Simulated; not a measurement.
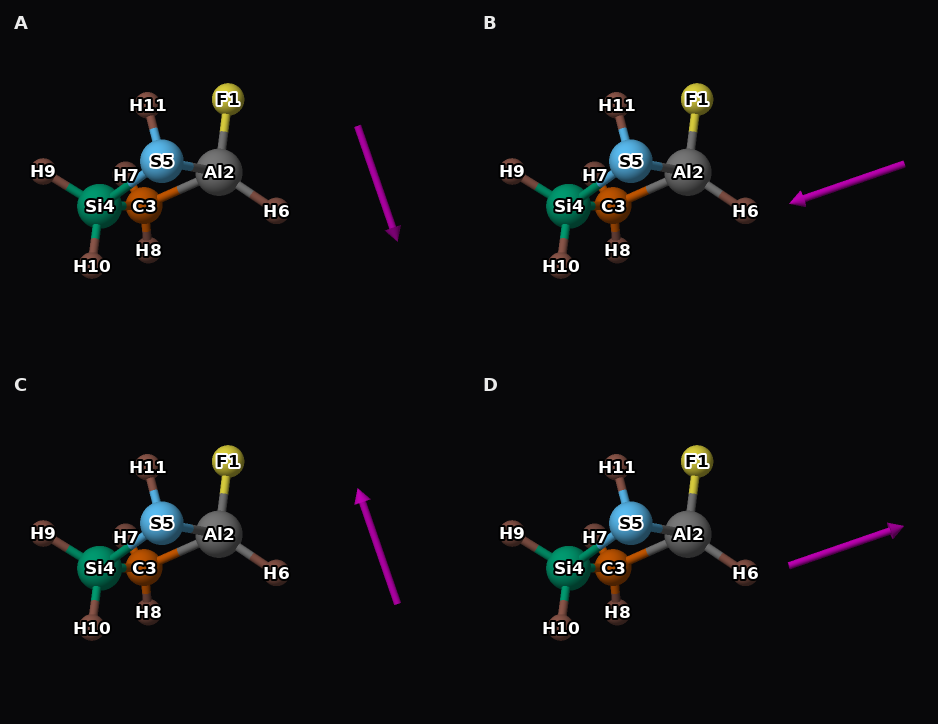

The same molecule four times, each with an arrow. The geometry was computed by an optimisation with PBE-D4/def2-SVP. No frequency run is at hand to confirm it as a minimum. Method: RKS PBE-D4/def2-SVP.

### Which arrow points along the dipole moment, from the negative to the positive end?

B. The dipole moment is 3.10 D; it points from the side of F1, H6 to the side of H9 (the outermost atoms at the two ends).

The run behind this (11 atoms in its input) needed 49 s (wall time) on 4 threads of Intel Xeon Platinum 8488C. The host was shared, so the time is rough. The program was a development build.
